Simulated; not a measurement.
**C$_{2}$H$_{4}$OS: density, localisation and related maps**

```xyz
8

H    -1.5800   -1.3508   -0.7832
S     0.7753   -0.9986   -1.6518
C    -0.0514   -0.3551   -0.4067
C     0.4599    0.6593    0.5541
O    -1.3083   -0.6923   -0.1260
H    -0.1796    1.5459    0.5207
H     1.4846    0.9318    0.3225
H     0.3996    0.2597    1.5704
```

The product side of a reaction path; geometry: PBE0-D4/def2-TZVP.

All numbers below come from an electronic-structure code, RKS PBE0-D4/def2-TZVPP.

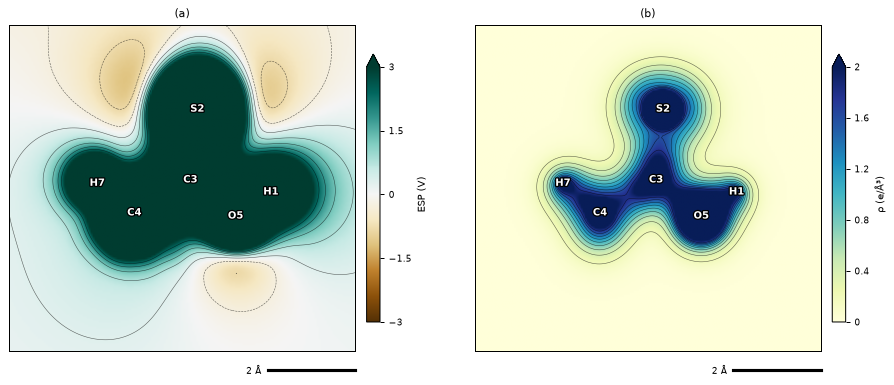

Figure 1. (a) electrostatic potential; (b) total electron density on the plane of atoms H1, O5 and C3.

> Describe what can be read from this map.

Atoms in the plane: H, S, C and O. C–O (1.33 Å): the density is about 2.5 e/Å³ at the midpoint. C–C (1.49 Å): ρ is about 1.8 e/Å³ halfway. C–S (1.63 Å): ρ is about 1.7 e/Å³ halfway. O–H (0.97 Å): ρ at the midpoint is about 3.9 e/Å³. C–H (1.09 Å): ρ is about 2.1 e/Å³ halfway. In this plane, outside the dense part of the molecule, the potential is most negative (−1.2 V) near S2.

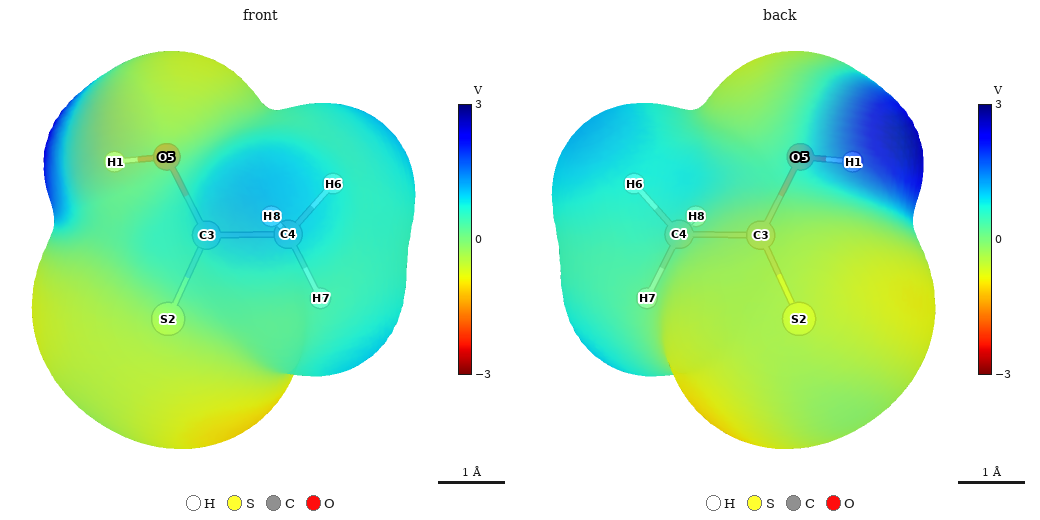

Figure 2. The molecular electrostatic potential painted on the density surface at 0.002 e/bohr³, seen from the front and from behind; the colour scale runs from red (negative) to blue (positive).

> Where is the surface potential most negative and most positive?

The most negative region (about −1.0 V) lies over S2, the most positive (about +2.7 V) over H1.

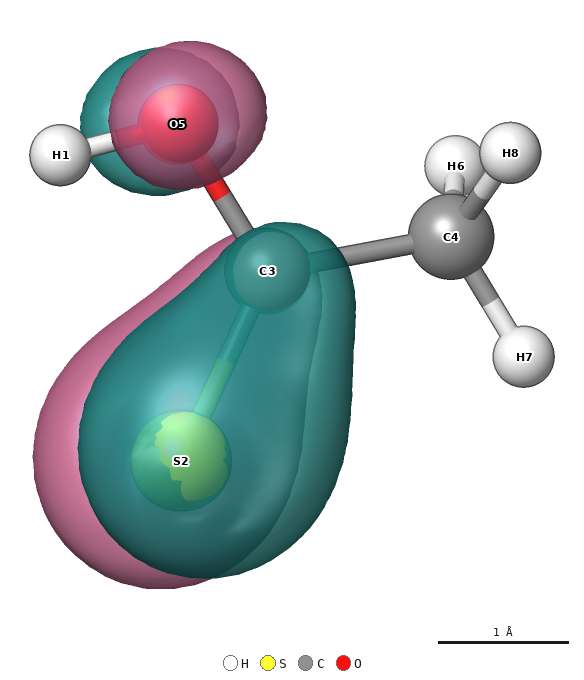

Figure 3. The HOMO−1 at ±0.15 Å⁻³ᐟ² (teal and pink are the two phases), seen at a tilt.

> What is the character of this orbital?

It lies mainly on S2 (about 65 %), C3 (about 15 %) and O5 (about 15 %). Its energy is −7.72 eV.

Cost: the PBE0-D4/def2-TZVPP run behind this (8 atoms in its input) took 1.8 s on 2 threads of Intel Xeon Platinum 8488C. The command was `dft run in.yaml --threads 2 --pin off --events-out ev --progress --plain --max-ram 4352MiB`. The host was shared with other jobs. The program was a development build.
